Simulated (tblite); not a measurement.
**C₆H₁₂O₂SSi: geometry relaxation (part 1 of 3)**

The run: geometry relaxation of C₆H₁₂O₂SSi. Method and program: GFN2-xTB geometry optimisation, gas phase (tblite 0.8.0).

It belongs to a series of runs on one base structure; here: H on C replaced by SOCH3.

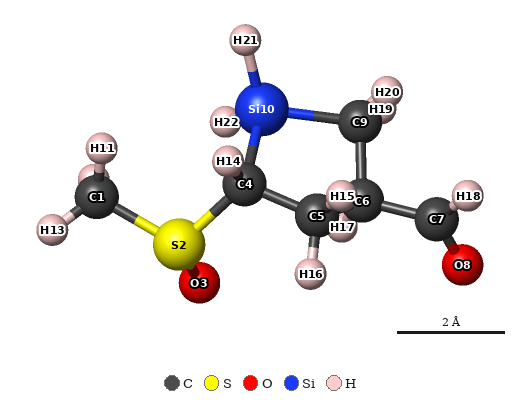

Figure 1. The structure as given in the input (ball-and-stick view, seen at a tilt; atoms are numbered from 1 in the order of the input). Bond lengths as drawn: C–C 1.48 to 1.51 Å, C–H 1.08 to 1.12 Å, C–O 1.24 Å, C–S 1.77 to 1.81 Å, C–Si 1.87 Å, H–Si 1.45 to 1.47 Å and O–S 1.53 Å.

Input file:
```
{"job": {"kind": "relax", "xc": "GFN2-xTB", "basis": "xTB"}, "charge": 0, "multiplicity": 1}
C      3.367500    -0.547500     0.065800
S      1.757000    -1.283700    -0.289700
O      1.270700    -2.131100     0.888700
C      0.636500     0.012100    -0.718600
C     -0.765000    -0.433600    -1.028900
C     -1.631800    -0.239900     0.163700
C     -3.052200    -0.435200    -0.213500
O     -3.634000    -1.342200     0.391200
C     -1.492600     1.185600     0.653000
Si     0.375100     1.284200     0.628600
H      3.370600     0.447700    -0.444500
H      3.409800    -0.368700     1.166700
H      4.164700    -1.197700    -0.251800
H      1.017700     0.540400    -1.626700
H     -1.164000     0.092800    -1.929800
H     -0.723600    -1.521100    -1.257600
H     -1.325200    -0.878100     1.022200
H     -3.569700     0.152900    -0.953800
H     -1.895800     1.335900     1.681700
H     -1.926400     1.888200    -0.064800
H      0.809700     2.625500     0.220600
H      0.990700     0.833100     1.865600
```

The first line tells a small driver script what to run in tblite; the rest is the geometry in Å.

Hardware: 1 CPU thread, shared host.

Launch command:
```bash
OMP_NUM_THREADS=1 python <driver script> task.json out
```

The program's output:
```
step      E/eV     max force
  0    -870.37528    4.926
  1    -870.96297    5.042
  2    -871.17993    2.644
  3    -871.32067    1.232
  4    -871.39731    0.646
  5    -871.43562    0.580
  6    -871.46216    0.340
  7    -871.47305    0.252
  8    -871.48405    0.218
  9    -871.49302    0.221
 10    -871.50120    0.193
 11    -871.50713    0.188
 12    -871.51243    0.163
 13    -871.51794    0.212
 14    -871.52324    0.250
 15    -871.52726    0.189
 16    -871.53012    0.124
 17    -871.53267    0.136
 18    -871.53554    0.170
 19    -871.53835    0.178
 20    -871.54043    0.126
 21    -871.54196    0.085
 22    -871.54350    0.100
 23    -871.54547    0.158
 24    -871.54794    0.187
 25    -871.55056    0.155
 26    -871.55294    0.105
 27    -871.55499    0.095
 28    -871.55679    0.095
 29    -871.55839    0.103
 30    -871.55992    0.088
 31    -871.56146    0.089
 32    -871.56293    0.081
 33    -871.56425    0.096
 34    -871.56554    0.115
 35    -871.56695    0.092
 36    -871.56837    0.082
 37    -871.56948    0.062
 38    -871.57030    0.080
 39    -871.57106    0.079
 40    -871.57196    0.077
 41    -871.57283    0.063
 42    -871.57345    0.060
 43    -871.57387    0.065
 44    -871.57428    0.050
 45    -871.57479    0.066
 46    -871.57534    0.056
 47    -871.57589    0.079
 48    -871.57649    0.085
 49    -871.57732    0.085
 50    -871.57842    0.106
 51    -871.57977    0.108
 52    -871.58117    0.103
 53    -871.58248    0.113
 54    -871.58368    0.087
 55    -871.58521    0.107
 56    -871.58668    0.101
 57    -871.58792    0.087
 58    -871.58877    0.084
 59    -871.58963    0.061
 60    -871.59037    0.067
 61    -871.59127    0.063
 62    -871.59207    0.064
 63    -871.59296    0.057
 64    -871.59386    0.073
 65    -871.59492    0.084
 66    -871.59600    0.080
 67    -871.59690    0.064
 68    -871.59750    0.070
 69    -871.59779    0.082
 70    -871.59854    0.058
 71    -871.59942    0.093
 72    -871.60038    0.090
 73    -871.60145    0.075
 74    -871.60230    0.061
 75    -871.60300    0.052
 76    -871.60328    0.077
 77    -871.60400    0.046
 78    -871.60457    0.053
 79    -871.60588    0.077
 80    -871.60668    0.069
 81    -871.60764    0.065
 82    -871.60847    0.060
 83    -871.60919    0.060
 84    -871.60993    0.071
 85    -871.61102    0.096
 86    -871.61061    0.230
 87    -871.61337    0.076
 88    -871.61454    0.067
 89    -871.61690    0.082
 90    -871.61779    0.081
 91    -871.62002    0.090
 92    -871.62155    0.080
 93    -871.62254    0.075
 94    -871.62334    0.111
 95    -871.62436    0.094
 96    -871.62558    0.074
 97    -871.62667    0.060
 98    -871.62781    0.069
 99    -871.62853    0.057
100    -871.62891    0.071
101    -871.62947    0.045
102    -871.62995    0.036
103    -871.63037    0.036
104    -871.63058    0.033
105    -871.63085    0.034
106    -871.63117    0.040
107    -871.63148    0.038
108    -871.63167    0.038
109    -871.63178    0.034
110    -871.63188    0.026
111    -871.63201    0.023
112    -871.63213    0.019
113    -871.63222    0.020
114    -871.63229    0.024
115    -871.63236    0.022
116    -871.63242    0.013
117    -871.63245    0.013
118    -871.63249    0.016
119    -871.63254    0.021
120    -871.63262    0.025
121    -871.63271    0.027
122    -871.63281    0.024
123    -871.63292    0.025
124    -871.63305    0.025
125    -871.63320    0.029
126    -871.63331    0.023
127    -871.63339    0.019
128    -871.63345    0.018
129    -871.63351    0.017
130    -871.63357    0.014
131    -871.63362    0.014
132    -871.63366    0.013
133    -871.63370    0.014
134    -871.63375    0.012
135    -871.63379    0.011
136    -871.63381    0.010
```

Trajectory as extended XYZ (Å, eV, eV/Å), 22 of the 137 frames kept, from step=0 to step=136:
```
22
Properties=species:S:1:pos:R:3:forces:R:3 step=0 energy=-870.37528
C     3.3675   -0.5475    0.0658   -0.3710   2.2490   1.4210
S     1.7570   -1.2837   -0.2897   -0.4120  -4.8990  -0.3140
O     1.2707   -2.1311    0.8887    0.7140   2.3290  -1.3880
C     0.6365    0.0121   -0.7186    0.0130   2.7400  -0.6010
C    -0.7650   -0.4336   -1.0289    0.3360  -1.6000  -1.3180
C    -1.6318   -0.2399    0.1637   -0.6350   0.7300   0.5300
C    -3.0522   -0.4352   -0.2135   -0.8520  -3.4060   2.5980
O    -3.6340   -1.3422    0.3912   -0.1650   1.5030  -1.3250
C    -1.4926    1.1856    0.6530    0.1670   0.7010   0.7390
Si    0.3751    1.2842    0.6286    0.7100   1.2560   0.8110
H     3.3706    0.4477   -0.4445    0.2990  -0.9050   0.3150
H     3.4098   -0.3687    1.1667    0.2320  -0.1390  -0.7860
H     4.1647   -1.1977   -0.2518   -0.0780  -0.0870  -0.1280
H     1.0177    0.5404   -1.6267    0.3480  -0.8110   0.5470
H    -1.1640    0.0928   -1.9298    0.2230  -0.2900   0.6680
H    -0.7236   -1.5211   -1.2576   -0.1850   0.4050  -0.1490
H    -1.3252   -0.8781    1.0222   -0.4270  -0.1440  -0.8010
H    -3.5697    0.1529   -0.9538    0.0720   0.4690  -0.3930
H    -1.8958    1.3359    1.6817   -0.0660  -0.0530  -0.9800
H    -1.9264    1.8882   -0.0648   -0.1760  -0.0290   0.3470
H     0.8097    2.6255    0.2206    0.1810  -0.0420   0.0350
H     0.9907    0.8331    1.8656    0.0730   0.0210   0.1710
22
Properties=species:S:1:pos:R:3:forces:R:3 step=6 energy=-871.46216
C     3.3210   -0.5236    0.0811    0.1480   0.1450  -0.0280
S     1.7556   -1.4196   -0.3776   -0.0520   0.2230   0.1270
O     1.2806   -2.0144    0.8696   -0.1150   0.0380   0.0410
C     0.6633    0.0586   -0.7283   -0.0830   0.1510  -0.0480
C    -0.7502   -0.4600   -1.0384    0.0160  -0.0330  -0.0830
C    -1.6585   -0.2279    0.1744    0.0470  -0.1360   0.0800
C    -3.0927   -0.5169   -0.1469    0.1280   0.0560  -0.0470
O    -3.7539   -1.3686    0.3719   -0.1790  -0.0560   0.0230
C    -1.4643    1.2107    0.6608   -0.0740  -0.1170   0.0060
Si    0.4287    1.3485    0.6743    0.0560  -0.0900  -0.1640
H     3.3874    0.4245   -0.4403   -0.0720  -0.0020  -0.0170
H     3.4084   -0.3705    1.1564   -0.2720  -0.0810  -0.1870
H     4.1375   -1.1629   -0.2411    0.0160  -0.0330  -0.0150
H     1.0892    0.4979   -1.6344    0.1030  -0.1540   0.0840
H    -1.1616    0.0698   -1.9031    0.0220   0.0150   0.0240
H    -0.7291   -1.5271   -1.2825    0.0290   0.0610   0.0080
H    -1.3489   -0.9059    0.9677    0.0680  -0.1810   0.1220
H    -3.5155    0.1445   -0.9297   -0.0370   0.0420  -0.0460
H    -1.9286    1.3453    1.6367   -0.0090   0.0250  -0.0510
H    -1.9447    1.9047   -0.0316    0.0690   0.0170   0.0260
H     0.8550    2.6750    0.2198    0.1520  -0.0250   0.1030
H     1.0112    0.8373    1.9095    0.0370   0.1340   0.0420
22
Properties=species:S:1:pos:R:3:forces:R:3 step=13 energy=-871.51794
C     3.3102   -0.5100    0.0547   -0.0910   0.0200   0.0280
S     1.7286   -1.4025   -0.3679   -0.0170   0.0460   0.0860
O     1.2482   -1.9594    0.8964    0.0140   0.0450   0.0420
C     0.6588    0.0737   -0.7367    0.0420  -0.0390  -0.0250
C    -0.7490   -0.4633   -1.0400    0.0490  -0.0150  -0.0510
C    -1.6506   -0.2680    0.1889    0.0090   0.0110  -0.0300
C    -3.0930   -0.5290   -0.1471    0.0960   0.1040   0.0000
O    -3.7961   -1.3543    0.3601   -0.0170  -0.0570   0.0520
C    -1.4577    1.1784    0.6679   -0.0580  -0.0370   0.0130
Si    0.4303    1.3533    0.6710    0.1240  -0.1230  -0.1210
H     3.3755    0.4448   -0.4597   -0.0450  -0.1300   0.0450
H     3.3233   -0.3790    1.1332    0.0100   0.0430  -0.1120
H     4.1329   -1.1563   -0.2459   -0.0890   0.0720   0.0260
H     1.1325    0.4613   -1.6414   -0.1200   0.0490   0.0330
H    -1.1702    0.0779   -1.8930   -0.0320  -0.0180   0.0420
H    -0.7065   -1.5262   -1.2982    0.0020   0.0640  -0.0300
H    -1.3345   -0.9599    0.9770   -0.0230   0.0110  -0.0620
H    -3.4955    0.1501   -0.9291    0.0600   0.0260  -0.0330
H    -1.9333    1.3439    1.6311    0.0060  -0.0570   0.0490
H    -1.9174    1.8797   -0.0309   -0.0280  -0.0670  -0.0610
H     0.9264    2.6656    0.2624    0.0460   0.0630  -0.0100
H     1.0268    0.8986    1.9155    0.0620  -0.0120   0.1200
22
Properties=species:S:1:pos:R:3:forces:R:3 step=19 energy=-871.53835
C     3.2770   -0.5047    0.0481   -0.0220   0.0180   0.0170
S     1.7062   -1.4043   -0.3438   -0.0510  -0.0200   0.0070
O     1.2303   -1.9123    0.9433   -0.0230   0.0540   0.0050
C     0.6563    0.0718   -0.7467    0.0740  -0.0480   0.0170
C    -0.7459   -0.4641   -1.0486   -0.0230  -0.0230  -0.0140
C    -1.6356   -0.2864    0.1869   -0.0210  -0.0030   0.0080
C    -3.0790   -0.5222   -0.1497    0.0140   0.0130   0.0070
O    -3.7957   -1.3348    0.3614   -0.0140   0.0350  -0.0200
C    -1.4399    1.1567    0.6719    0.0080  -0.0310   0.0010
Si    0.4592    1.3378    0.6686   -0.1250   0.0660   0.1080
H     3.3399    0.4391   -0.4761   -0.0490   0.0270  -0.0540
H     3.2868   -0.3553    1.1196    0.0460   0.0530   0.0570
H     4.1034   -1.1437   -0.2428    0.0220  -0.0340   0.0060
H     1.1136    0.4700   -1.6506    0.0390   0.0010  -0.0390
H    -1.1859    0.0844   -1.8847   -0.0050   0.0310  -0.0370
H    -0.6957   -1.5194   -1.3257   -0.0240  -0.0250  -0.0340
H    -1.3297   -0.9913    0.9648    0.0280  -0.0020  -0.0200
H    -3.4622    0.1630   -0.9395    0.0240  -0.0360   0.0250
H    -1.9223    1.3149    1.6353    0.0640  -0.0070  -0.0290
H    -1.9127    1.8355   -0.0434    0.0540   0.0170   0.0670
H     0.9712    2.6574    0.2805   -0.0150  -0.0390  -0.0370
H     1.0503    0.9274    1.9398    0.0000  -0.0480  -0.0420
22
Properties=species:S:1:pos:R:3:forces:R:3 step=26 energy=-871.55294
C     3.2507   -0.4902    0.0538    0.0110   0.0060  -0.0080
S     1.6812   -1.4014   -0.3012   -0.0400  -0.0580   0.0300
O     1.1825   -1.8430    1.0021   -0.0160   0.0040   0.0470
C     0.6576    0.0678   -0.7538   -0.0060  -0.0540  -0.0320
C    -0.7430   -0.4654   -1.0699   -0.0650   0.0240   0.0330
C    -1.6211   -0.3104    0.1769   -0.0350   0.0520   0.0430
C    -3.0673   -0.5199   -0.1502   -0.0290  -0.0310  -0.0440
O    -3.8123   -1.3046    0.3636    0.0200   0.0190   0.0230
C    -1.4272    1.1262    0.6823    0.0790   0.0590   0.0360
Si    0.4620    1.3212    0.6789    0.0720  -0.0170  -0.0200
H     3.2759    0.4280   -0.5164    0.0690   0.0390  -0.0240
H     3.2921   -0.2921    1.1170   -0.0210   0.0390   0.0250
H     4.0753   -1.1353   -0.2275    0.0460  -0.0050  -0.0260
H     1.1225    0.4654   -1.6543    0.0580  -0.0250  -0.0210
H    -1.1881    0.1038   -1.8904    0.0150   0.0340  -0.0190
H    -0.7071   -1.5157   -1.3735    0.0450   0.0330   0.0000
H    -1.3022   -1.0229    0.9418   -0.0080  -0.0150  -0.0150
H    -3.4230    0.1664   -0.9490   -0.0430   0.0070  -0.0200
H    -1.8897    1.2810    1.6536   -0.0510  -0.0490  -0.0110
H    -1.8850    1.8279   -0.0188   -0.0560  -0.0290   0.0420
H     0.9859    2.6282    0.2639   -0.0310  -0.0100   0.0050
H     1.0699    0.9044    1.9397   -0.0140  -0.0210  -0.0450
22
Properties=species:S:1:pos:R:3:forces:R:3 step=32 energy=-871.56293
C     3.2417   -0.4791    0.0537    0.0090  -0.0160  -0.0110
S     1.6643   -1.4132   -0.2592    0.0500   0.0510   0.0110
O     1.1485   -1.7974    1.0562    0.0610   0.0230   0.0210
C     0.6632    0.0517   -0.7644   -0.0380   0.0680   0.0230
C    -0.7471   -0.4542   -1.0826    0.0470   0.0030  -0.0150
C    -1.6194   -0.3115    0.1710    0.0190  -0.0340  -0.0620
C    -3.0681   -0.5129   -0.1544   -0.0130  -0.0280  -0.0260
O    -3.8190   -1.2837    0.3718    0.0170   0.0080   0.0320
C    -1.4141    1.1141    0.6999   -0.0400  -0.0030  -0.0180
Si    0.4737    1.3034    0.6716    0.0180   0.0050  -0.0100
H     3.2682    0.4238   -0.5449   -0.0050  -0.0360   0.0040
H     3.2926   -0.2395    1.1098   -0.0100  -0.0230  -0.0360
H     4.0704   -1.1251   -0.2207   -0.0210  -0.0070   0.0370
H     1.1512    0.4361   -1.6604   -0.0150  -0.0590   0.0090
H    -1.1838    0.1315   -1.8977    0.0190   0.0060   0.0310
H    -0.7079   -1.4992   -1.4004   -0.0480  -0.0060  -0.0260
H    -1.2951   -1.0386    0.9200   -0.0410  -0.0030   0.0000
H    -3.4218    0.1621   -0.9635   -0.0170   0.0210  -0.0140
H    -1.8829    1.2452    1.6707    0.0240  -0.0240   0.0600
H    -1.8861    1.8231    0.0186   -0.0380   0.0340  -0.0230
H     0.9799    2.6129    0.2496    0.0010   0.0160   0.0130
H     1.0814    0.8700    1.9235    0.0210   0.0050  -0.0030
22
Properties=species:S:1:pos:R:3:forces:R:3 step=39 energy=-871.57106
C     3.2381   -0.4743    0.0500    0.0170  -0.0080  -0.0010
S     1.6570   -1.4093   -0.2204    0.0510  -0.0190   0.0280
O     1.1635   -1.7415    1.1178    0.0090  -0.0110   0.0190
C     0.6656    0.0453   -0.7668   -0.0130   0.0050   0.0040
C    -0.7448   -0.4469   -1.0969    0.0170   0.0140  -0.0330
C    -1.6210   -0.3165    0.1518    0.0150  -0.0310  -0.0230
C    -3.0714   -0.5101   -0.1687   -0.0180   0.0490   0.0590
O    -3.8195   -1.2599    0.3909   -0.0440  -0.0090  -0.0320
C    -1.4151    1.1004    0.7084   -0.0100  -0.0360  -0.0050
Si    0.4743    1.3002    0.6667    0.0070  -0.0150  -0.0420
H     3.2655    0.4090   -0.5765    0.0180  -0.0310  -0.0010
H     3.2857   -0.2032    1.0983    0.0090  -0.0040  -0.0260
H     4.0651   -1.1319   -0.1986   -0.0120  -0.0090   0.0120
H     1.1716    0.3900   -1.6684   -0.0270   0.0390   0.0280
H    -1.1702    0.1659   -1.8967   -0.0060   0.0100  -0.0180
H    -0.7235   -1.4845   -1.4414   -0.0030   0.0140  -0.0050
H    -1.3117   -1.0553    0.8950    0.0160  -0.0050   0.0090
H    -3.4319    0.1597   -0.9804   -0.0010  -0.0310  -0.0090
H    -1.8597    1.1954    1.6957    0.0000   0.0140   0.0060
H    -1.9079    1.8229    0.0544   -0.0010   0.0040   0.0290
H     0.9782    2.6120    0.2497   -0.0090   0.0160   0.0060
H     1.1019    0.8519    1.9045   -0.0130   0.0440  -0.0050
22
Properties=species:S:1:pos:R:3:forces:R:3 step=45 energy=-871.57479
C     3.2432   -0.4785    0.0482    0.0080   0.0000   0.0020
S     1.6615   -1.4125   -0.1963   -0.0610  -0.0030  -0.0250
O     1.1817   -1.7205    1.1530   -0.0090   0.0010  -0.0150
C     0.6651    0.0389   -0.7657    0.0080  -0.0190  -0.0030
C    -0.7459   -0.4418   -1.1090   -0.0250  -0.0080   0.0270
C    -1.6244   -0.3242    0.1414   -0.0180   0.0210   0.0280
C    -3.0801   -0.5078   -0.1699    0.0200   0.0050  -0.0170
O    -3.8360   -1.2467    0.3942    0.0100   0.0120   0.0000
C    -1.4161    1.0881    0.7139   -0.0120  -0.0050   0.0060
Si    0.4724    1.3010    0.6559   -0.0400   0.0130   0.0300
H     3.2757    0.3898   -0.5966    0.0220  -0.0030  -0.0290
H     3.2906   -0.1857    1.0894    0.0170   0.0160   0.0180
H     4.0653   -1.1465   -0.1833    0.0240  -0.0280  -0.0050
H     1.1736    0.3868   -1.6631    0.0260   0.0010  -0.0020
H    -1.1641    0.1860   -1.9024    0.0010  -0.0050   0.0170
H    -0.7324   -1.4743   -1.4685    0.0140   0.0100  -0.0030
H    -1.3124   -1.0660    0.8817    0.0040  -0.0060  -0.0250
H    -3.4370    0.1531   -0.9903    0.0120  -0.0010  -0.0010
H    -1.8455    1.1726    1.7097    0.0030  -0.0190  -0.0130
H    -1.9205    1.8220    0.0816    0.0000  -0.0220   0.0020
H     0.9694    2.6187    0.2511   -0.0160   0.0160  -0.0280
H     1.1055    0.8669    1.8936    0.0100   0.0220   0.0350
22
Properties=species:S:1:pos:R:3:forces:R:3 step=52 energy=-871.58117
C     3.2599   -0.4978    0.0376   -0.0250  -0.0050  -0.0110
S     1.6490   -1.4096   -0.1649    0.0430   0.0110   0.0160
O     1.1835   -1.6836    1.1973    0.0040   0.0180  -0.0300
C     0.6629    0.0420   -0.7526    0.0640  -0.0050   0.0160
C    -0.7474   -0.4281   -1.1175    0.0400   0.0230  -0.0080
C    -1.6279   -0.3397    0.1309    0.0230  -0.0010   0.0030
C    -3.0853   -0.4992   -0.1808    0.0030  -0.0940  -0.0430
O    -3.8582   -1.2095    0.3975    0.0080   0.0330   0.0040
C    -1.4255    1.0596    0.7350    0.0350   0.0120   0.0260
Si    0.4585    1.3140    0.6631    0.0110   0.0130   0.0010
H     3.3229    0.3283   -0.6608   -0.0230  -0.0310   0.0050
H     3.3159   -0.1418    1.0604   -0.0170  -0.0110  -0.0420
H     4.0693   -1.1973   -0.1518   -0.0580  -0.0180   0.0230
H     1.1938    0.3796   -1.6410   -0.0160   0.0300  -0.0180
H    -1.1612    0.2230   -1.8926    0.0120   0.0380  -0.0200
H    -0.7360   -1.4472   -1.5132    0.0270  -0.0060   0.0340
H    -1.3109   -1.1025    0.8458   -0.0430   0.0080   0.0520
H    -3.4250    0.1458   -1.0211    0.0110   0.0150   0.0210
H    -1.8340    1.1107    1.7411   -0.0450   0.0030  -0.0130
H    -1.9519    1.7985    0.1263    0.0070  -0.0100   0.0410
H     0.9210    2.6355    0.2178   -0.0380  -0.0340   0.0000
H     1.1162    0.9388    1.9119   -0.0230   0.0100  -0.0570
22
Properties=species:S:1:pos:R:3:forces:R:3 step=58 energy=-871.58877
C     3.2714   -0.5267    0.0192   -0.0090  -0.0240  -0.0060
S     1.6386   -1.4032   -0.1237   -0.0060   0.0190   0.0310
O     1.1861   -1.6154    1.2541    0.0020  -0.0060   0.0020
C     0.6786    0.0489   -0.7367   -0.0290   0.0680  -0.0090
C    -0.7316   -0.4015   -1.1259    0.0140  -0.0210   0.0010
C    -1.6232   -0.3639    0.1165    0.0040  -0.0150  -0.0060
C    -3.0798   -0.5001   -0.2063   -0.0300   0.0520   0.0380
O    -3.8805   -1.1510    0.4031    0.0120  -0.0320  -0.0230
C    -1.4354    1.0138    0.7744   -0.0100   0.0170  -0.0030
Si    0.4376    1.3282    0.6675    0.0270   0.0180   0.0030
H     3.3695    0.2239   -0.7572   -0.0020  -0.0620   0.0330
H     3.3424   -0.0775    1.0043   -0.0560  -0.0150  -0.0610
H     4.0444   -1.2815   -0.0931    0.0030   0.0320   0.0070
H     1.2201    0.3863   -1.6189   -0.0050   0.0260  -0.0010
H    -1.1371    0.2874   -1.8758    0.0260  -0.0330   0.0300
H    -0.7204   -1.4039   -1.5610    0.0210  -0.0100  -0.0050
H    -1.3279   -1.1481    0.8167    0.0420  -0.0030   0.0120
H    -3.3966    0.1362   -1.0608   -0.0030  -0.0120  -0.0380
H    -1.8371    1.0176    1.7842    0.0150  -0.0120   0.0200
H    -1.9900    1.7634    0.2075   -0.0100   0.0300  -0.0120
H     0.8321    2.6494    0.1642   -0.0270   0.0160   0.0060
H     1.1286    1.0369    1.9162    0.0180  -0.0340  -0.0200
```

Time and hardware: the GFN2-xTB geometry optimisation behind this (22 atoms in its input) took 2.3 s on one thread of Arm Neoverse N1, with a peak memory of 0.18 GiB. The machine was shared with other jobs.
